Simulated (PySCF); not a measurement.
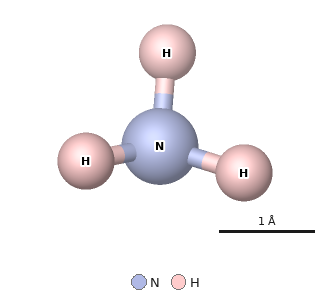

Fig. 1: The input geometry (ball-and-stick view, seen at a tilt).

**NH$_{3}$: geometry relaxation**

NH$_{3}$, computed with PBE0/def2-TZVP, RKS, dispersion D4 (PySCF 2.14.0).

The atoms were displaced at random from an optimised geometry.

### Log
```
#|     Arguments passed to driver run_optimizer():      |#
customengine              <pyscf.geomopt.geometric_solver.PySCFEngine object>
maxiter                   100
----------------------------------------------------------
Custom engine selected.
Bonds will be generated from interatomic distances less than 1.20 times sum of covalent radii
12 internal coordinates being used (instead of 12 Cartesians)
Internal coordinate system (atoms numbered from 1):
Distance 1-2
Distance 1-3
Distance 1-4
Angle 2-1-3
Angle 2-1-4
Angle 3-1-4
Translation-X 1-4
Translation-Y 1-4
Translation-Z 1-4
Rotation-A 1-4
Rotation-B 1-4
Rotation-C 1-4
<class 'geometric.internal.Distance'> : 3
<class 'geometric.internal.Angle'> : 3
<class 'geometric.internal.TranslationX'> : 1
<class 'geometric.internal.TranslationY'> : 1
<class 'geometric.internal.TranslationZ'> : 1
<class 'geometric.internal.RotationA'> : 1
<class 'geometric.internal.RotationB'> : 1
<class 'geometric.internal.RotationC'> : 1
> ===== Optimization Info: ====
> Job type: Energy minimization
> Maximum number of optimization cycles: 100
> Initial / maximum trust radius (Angstrom): 0.100 / 0.300
> Convergence Criteria:
> Will converge when all 5 criteria are reached:
>  |Delta-E| < 1.00e-06
>  RMS-Grad  < 3.00e-04
>  Max-Grad  < 4.50e-04
>  RMS-Disp  < 1.20e-03
>  Max-Disp  < 1.80e-03
> === End Optimization Info ===

Geometry optimization cycle 1
Cartesian coordinates (Angstrom)
 Atom        New coordinates             dX        dY        dZ
   N  -0.066769   0.218453   0.094812    0.000000  0.000000  0.000000
   H   0.499524  -0.311729   0.721843    0.000000  0.000000  0.000000
   H  -0.880364  -0.313999  -0.092223    0.000000  0.000000  0.000000
   H   0.515670   0.362771  -0.728130    0.000000  0.000000  0.000000

WARN: Mole.unit (angstrom) is changed to Bohr

converged SCF energy = -56.5119917478093
--------------- DFRKS_Scanner gradients ---------------
         x                y                z
0 N    -0.0188852675    -0.0186920945     0.0006792068
1 H    -0.0058364662     0.0065860765    -0.0113795024
2 H     0.0133270252     0.0094106221     0.0109721410
3 H     0.0113945126     0.0026948753    -0.0002717233
----------------------------------------------
cycle 1: E = -56.5119917478  dE = -56.512  norm(grad) = 0.03791
Step    0 : Gradient = 1.896e-02/2.658e-02 (rms/max) Energy = -56.5119917478
Hessian Eigenvalues: 5.00000e-02 5.00000e-02 5.00000e-02 ... 4.45819e-01 4.81357e-01 4.94604e-01

Geometry optimization cycle 2
Cartesian coordinates (Angstrom)
 Atom        New coordinates             dX        dY        dZ
   N  -0.051935   0.226278   0.106855    0.014834  0.007825  0.012043
   H   0.511765  -0.318840   0.747874    0.012241 -0.007111  0.026031
   H  -0.877571  -0.308372  -0.120276    0.002793  0.005627 -0.028053
   H   0.485810   0.356453  -0.738156   -0.029860 -0.006318 -0.010026
converged SCF energy = -56.5133897226227
--------------- DFRKS_Scanner gradients ---------------
         x                y                z
0 N    -0.0016241276    -0.0025627041    -0.0034698107
1 H     0.0012036571     0.0001992529     0.0010388761
2 H     0.0003948856     0.0016481654     0.0009039688
3 H     0.0000255842     0.0007150858     0.0015267571
----------------------------------------------
cycle 2: E = -56.5133897226  dE = -0.00139797  norm(grad) = 0.00550864
Step    1 : Displace = 2.812e-02/3.213e-02 (rms/max) Trust = 1.000e-01 (=) Grad = 2.754e-03/4.609e-03 (rms/max) E (change) = -56.5133897226 (-1.398e-03) Quality = 1.051
Hessian Eigenvalues: 5.00000e-02 5.00000e-02 5.00000e-02 ... 4.50157e-01 4.81797e-01 5.07533e-01

Geometry optimization cycle 3
Cartesian coordinates (Angstrom)
 Atom        New coordinates             dX        dY        dZ
   N  -0.051313   0.233745   0.111589    0.000622  0.007467  0.004734
   H   0.508827  -0.321034   0.745930   -0.002938 -0.002193 -0.001944
   H  -0.871819  -0.310025  -0.122160    0.005752 -0.001653 -0.001884
   H   0.482374   0.352842  -0.739052   -0.003436 -0.003611 -0.000896
converged SCF energy = -56.5134454991918
--------------- DFRKS_Scanner gradients ---------------
         x                y                z
0 N     0.0005724902    -0.0009887035    -0.0007849313
1 H    -0.0001574277     0.0003584298     0.0001363363
2 H     0.0002038980     0.0004683741     0.0000320586
3 H    -0.0006189064     0.0001617080     0.0006162508
----------------------------------------------
cycle 3: E = -56.5134454992  dE = -5.57766e-05  norm(grad) = 0.00177318
Step    2 : Displace = 6.339e-03/8.875e-03 (rms/max) Trust = 1.414e-01 (+) Grad = 8.866e-04/1.386e-03 (rms/max) E (change) = -56.5134454992 (-5.578e-05) Quality = 1.201
Hessian Eigenvalues: 5.00000e-02 5.00000e-02 5.00000e-02 ... 4.36185e-01 4.83138e-01 5.14514e-01

Geometry optimization cycle 4
Cartesian coordinates (Angstrom)
 Atom        New coordinates             dX        dY        dZ
   N  -0.052218   0.236679   0.112906   -0.000905  0.002934  0.001317
   H   0.508267  -0.321679   0.744368   -0.000560 -0.000645 -0.001561
   H  -0.870785  -0.311100  -0.122042    0.001034 -0.001075  0.000118
   H   0.482803   0.351639  -0.738910    0.000429 -0.001203  0.000142
converged SCF energy = -56.5134512710208
--------------- DFRKS_Scanner gradients ---------------
         x                y                z
0 N     0.0003139153    -0.0001597888     0.0001131931
1 H    -0.0001697211     0.0001344920    -0.0000642792
2 H    -0.0000344647    -0.0000090300    -0.0000418791
3 H    -0.0001096735     0.0000341462    -0.0000073323
----------------------------------------------
cycle 4: E = -56.513451271  dE = -5.77183e-06  norm(grad) = 0.000451868
Step    3 : Displace = 2.134e-03/3.337e-03 (rms/max) Trust = 2.000e-01 (+) Grad = 2.259e-04/3.700e-04 (rms/max) E (change) = -56.5134512710 (-5.772e-06) Quality = 1.111
Hessian Eigenvalues: 4.99999e-02 5.00000e-02 5.00000e-02 ... 4.35926e-01 4.86122e-01 5.15667e-01

Geometry optimization cycle 5
Cartesian coordinates (Angstrom)
 Atom        New coordinates             dX        dY        dZ
   N  -0.052561   0.237076   0.112973   -0.000342  0.000397  0.000067
   H   0.508381  -0.321724   0.744053    0.000114 -0.000045 -0.000315
   H  -0.870764  -0.311232  -0.121989    0.000020 -0.000132  0.000053
   H   0.483008   0.351427  -0.738701    0.000205 -0.000212  0.000209
converged SCF energy = -56.513451477792
--------------- DFRKS_Scanner gradients ---------------
         x                y                z
0 N     0.0000467152    -0.0000090699     0.0000299632
1 H    -0.0000268494     0.0000194985    -0.0000197664
2 H    -0.0000082498    -0.0000095483    -0.0000085098
3 H    -0.0000115643    -0.0000010598    -0.0000019865
----------------------------------------------
cycle 5: E = -56.5134514778  dE = -2.06771e-07  norm(grad) = 7.08845e-05
```

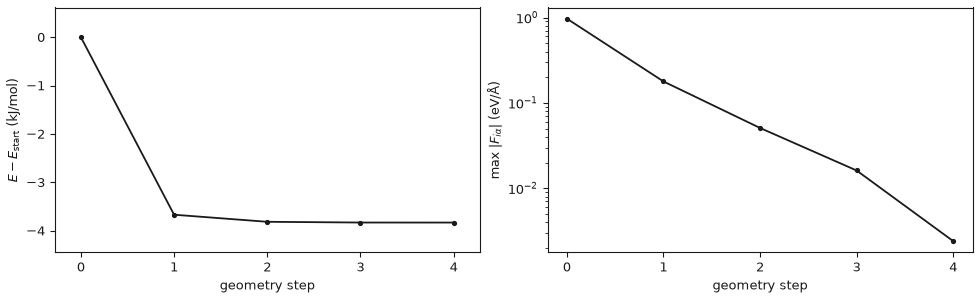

Fig. 2: Progress of the relaxation, step by step (steps are counted from 0).

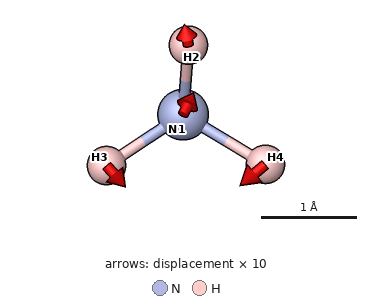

Fig. 3: The starting structure with the displacements as red arrows, magnified 10 times (ball-and-stick view, seen at a tilt). The two geometries are laid on each other by the best rigid fit. The atom that moves furthest after the best rigid fit is H4 (0.036 Å). By element the largest moves are H 0.036 Å, N 0.030 Å. Among the contacts that change: N1–H3 0.990 → 1.013 Å, N1–H2 0.997 → 1.013 Å, N1–H4 1.018 → 1.013 Å. Among the angles that change: H3–N1–H4 113.2° → 107.1°, H2–N1–H4 105.0° → 107.1°. After 4 geometry steps the energy has fallen by 3.83 kJ/mol. The largest force component goes from 0.97 to 0.0024 eV/Å. (Atoms are counted from 1 in the order of the input.)

```
Step    4 : Displace = 3.691e-04/5.244e-04 (rms/max) Trust = 2.828e-01 (+) Grad = 3.544e-05/5.623e-05 (rms/max) E (change) = -56.5134514778 (-2.068e-07) Quality = 1.085
Hessian Eigenvalues: 4.99999e-02 5.00000e-02 5.00000e-02 ... 4.35926e-01 4.86122e-01 5.15667e-01
Converged! =D

converged: True
N          -0.05256059        0.23707622        0.11297276
H           0.50838107       -0.32172386        0.74405323
H          -0.87076444       -0.31123188       -0.12198916
H           0.48300806        0.35142705       -0.73870064
converged SCF energy = -56.5134514778057
E(PBE0) = -56.513451478
```

### Trajectory as extended XYZ (Å, eV, eV/Å), 5 frames, from step=0 to step=4
```
4
Properties=species:S:1:pos:R:3:forces:R:3 step=0 energy=-1537.76963
N    -0.0668    0.2185    0.0948    0.9711   0.9612  -0.0349
H     0.4995   -0.3117    0.7218    0.3001  -0.3387   0.5852
H    -0.8804   -0.3140   -0.0922   -0.6853  -0.4839  -0.5642
H     0.5157    0.3628   -0.7281   -0.5859  -0.1386   0.0140
4
Properties=species:S:1:pos:R:3:forces:R:3 step=1 energy=-1537.80768
N    -0.0519    0.2263    0.1069    0.0835   0.1318   0.1784
H     0.5118   -0.3188    0.7479   -0.0619  -0.0102  -0.0534
H    -0.8776   -0.3084   -0.1203   -0.0203  -0.0848  -0.0465
H     0.4858    0.3565   -0.7382   -0.0013  -0.0368  -0.0785
4
Properties=species:S:1:pos:R:3:forces:R:3 step=2 energy=-1537.80919
N    -0.0513    0.2337    0.1116   -0.0294   0.0508   0.0404
H     0.5088   -0.3210    0.7459    0.0081  -0.0184  -0.0070
H    -0.8718   -0.3100   -0.1222   -0.0105  -0.0241  -0.0016
H     0.4824    0.3528   -0.7391    0.0318  -0.0083  -0.0317
4
Properties=species:S:1:pos:R:3:forces:R:3 step=3 energy=-1537.80935
N    -0.0522    0.2367    0.1129   -0.0161   0.0082  -0.0058
H     0.5083   -0.3217    0.7444    0.0087  -0.0069   0.0033
H    -0.8708   -0.3111   -0.1220    0.0018   0.0005   0.0022
H     0.4828    0.3516   -0.7389    0.0056  -0.0018   0.0004
4
Properties=species:S:1:pos:R:3:forces:R:3 step=4 energy=-1537.80936
N    -0.0526    0.2371    0.1130   -0.0024   0.0005  -0.0015
H     0.5084   -0.3217    0.7441    0.0014  -0.0010   0.0010
H    -0.8708   -0.3112   -0.1220    0.0004   0.0005   0.0004
H     0.4830    0.3514   -0.7387    0.0006   0.0001   0.0001
```

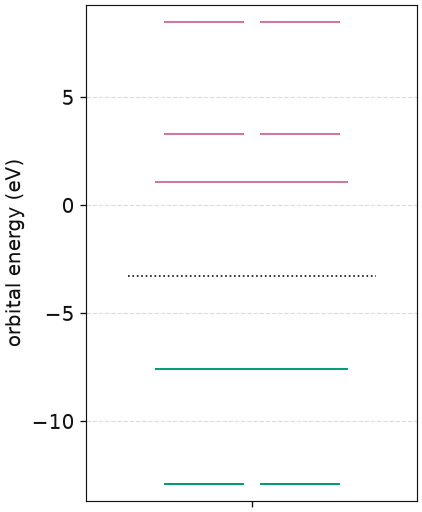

Fig. 4: Orbital energies near the frontier; the dotted line parts filled from empty levels, and levels within 0.02 eV of each other stand side by side. Highest filled −7.57 eV, lowest empty 1.06 eV, 8.63 eV apart.

The run was set up as follows.

### Input file (job.py)
```python
from pyscf import gto, dft
from pyscf.geomopt.geometric_solver import kernel as optimise

mol = gto.Mole()
mol.atom = 'mol.xyz'
mol.verbose = 3
mol.basis = 'def2-tzvp'
mol.spin = 0
mol.max_memory = 1860
mol.build()

myscf = dft.RKS(mol)
myscf.xc = 'pbe0'
myscf = myscf.density_fit(auxbasis='def2-universal-jkfit')
myscf.grids.level = 4
myscf.max_cycle = 100
myscf.disp = 'd4'
myscf.conv_tol = 1e-09
converged, mol_eq = optimise(myscf, maxsteps=100)
print('converged:', converged)
print(mol_eq.tostring())

myscf.reset(mol_eq)
mol = mol_eq
myscf.kernel()
etot = myscf.e_tot
print('E(%s) = %.9f' % ('PBE0', etot))
```

### File mol.xyz
```
4
H3N
N     -0.066769     0.218453     0.094812
H      0.499524    -0.311729     0.721843
H     -0.880364    -0.313999    -0.092223
H      0.515670     0.362771    -0.728130
```

Command:
```bash
OMP_NUM_THREADS=1 python job.py
```

### Results in brief

```csv
quantity,value
outcome,converged
total energy,−56.513451 hartree
dispersion energy,−0.000335 hartree
basis functions,49
HOMO,−7.57 eV
LUMO,1.06 eV
dipole moment,1.69 D
hardware,"1 thread of Intel Xeon (Granite Rapids), 32 GiB of memory available, shared host"
wall time,7.5 s
peak memory,0.52 GiB
```
